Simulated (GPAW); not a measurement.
## BiCl3 monolayer: dipole along the normal against field, fitted and tested on a withheld row

System: BiCl3 monolayer, 6 Cl and 2 Bi in the cell. Cell as run: a = 7.129, b = 7.129, c = 21.137 Å, angles 90.0, 90.0, 120.0°, 8 atoms. From the study “Screening of a field by BiCl3 monolayer”.

Method: GPAW, PAW setups; layer in a repeated cell with vacuum, relaxation of atoms and in-plane cell; induced dipole against applied field (GPAW 26.7.0). Settings shared by all rows: cutoff 400 eV. The levels nearest the Fermi level on the mesh lie 3.35 eV apart, so the slab is gapped there: the smearing puts the Fermi level inside the gap, and from either face the ionisation energy is the work function plus 2.3 eV. Both are Kohn-Sham levels on the mesh, and semilocal gaps are too small, so the affinity tends to come out too large and the ionisation energy too small. The layer's cell and atoms come from the relaxation; spin-orbit coupling and temperature are left out.

Computed values, one withheld:

```csv
field (V/Å),dipole along the normal (e·Å)
-0.2,-0.2036
-0.1,-0.1018
-0.05,-0.0509
0,-0.0004
0.05,0.0509
0.1,0.1018
0.2,0.2036
0.3,?
```

Q: Fit the rows given and predict the dipole along the normal at field = 0.3 V/Å.

**Law.** In a weak field the induced dipole is proportional to the field, so the points should lie on a straight line whose intercept is the permanent dipole. In symbols, p = c0 + c1 F, with dipole along the normal in e·Å.

**Fit.** Least squares on 7 rows: the means are -3.9651e-18 for F and -5.7143e-5 for the value; the sums about the means are Sxx = 0.105 and Sxy = 0.10689. So c1 = Sxy/Sxx = 1.018 and c0 = -5.7143e-5 − c1 × (-3.9651e-18) = -5.7143e-5.

```csv
field (V/Å),computed,fit,computed − fit
-0.2,-0.2036,-0.20366,0.00006
-0.1,-0.1018,-0.10186,0.00006
-0.05,-0.0509,-0.05096,0.00006
0,-0.0004,-0.00006,-0.00034
0.05,0.0509,0.05084,0.00006
0.1,0.1018,0.10174,0.00006
0.2,0.2036,0.20354,0.00006
```

The slope, 1.02 e Å²/V, is the response of the cell; times 14.40 eV Å it is a polarisability volume α of 14.7 Å³. Over the cell's area of 44.01 Å², 4πα/A = 4.19 Å, which in a slab model is d (1 − 1/ε).

**Prediction.** At field = 0.3 V/Å the law predicts 0.30534 e·Å. The computed value is 0.3055 e·Å, 0.00016 above the prediction (0.1 % of it). The row lies beyond the fitted rows, so this is an extrapolation. The miss is about equal to the rms residual of the fit, 0.00014.

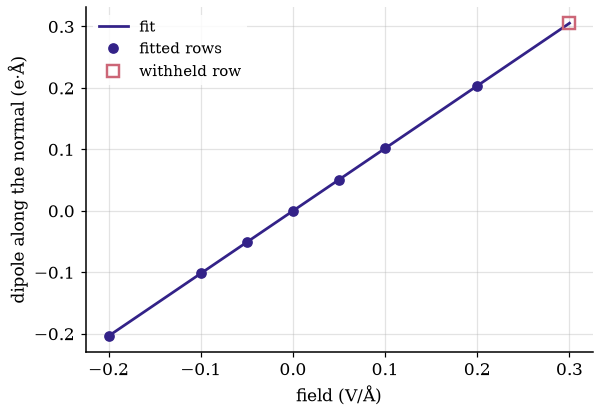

The rows, the fitted law and the withheld row.

Wall times in the study that this comes from, which may hold more runs than are used here (GPAW, whole script, PBE, BiCl3, 8 atoms, k-mesh 6×6, cutoff 400 eV): 8 runs, 3.2 to 8.1 min each, on 1 thread of Arm Neoverse V1, shared host.

[Logs are printed without paths, hosts, clocks, repeated set-up lines and the standing remarks that a program may print on its own settings, such as how far it seeks lower states.]

[Hosts, paths, dates, database ids (printed as entryN), source tags and the programs' standing remarks are cut or masked in the printed files.]
